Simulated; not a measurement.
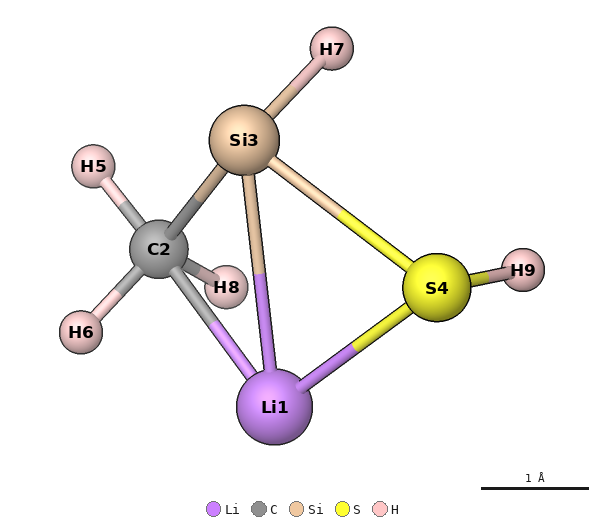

Orthographic view. Distant atoms are faded towards the background colour. The geometry was computed by an optimisation with PBE0-D4/def2-TZVP. No frequency run is at hand to confirm it as a minimum.

Write a Z-matrix (Å, degrees) in the order of the atom numbers, with these reference atoms: 2 to 1; 3 to 2, 1; 4 to 1, 2, 3; 5 to 2, 3, 4; 6 to 2, 5, 3; 7 to 3, 2, 5; 8 to 2, 5, 6; 9 to 4, 1, 2.

```
Li 
C    1   2.028
Si   2   2.016   1    80.8
S    1   2.244   2   102.7   3   -21.1
H    2   1.092   3   100.0   4  -161.7
H    2   1.104   5   103.1   3   120.6
H    3   1.518   2    92.2   5   -68.5
H    2   1.106   5   104.4   6   114.2
H    4   1.348   1    93.0   2   -83.7
```

The PBE0-D4/def2-TZVP run behind this (9 atoms in its input) took 52 s of wall time on 2 threads of Intel Xeon 6975P-C. The host was shared, so the time is rough. The program was a development build.
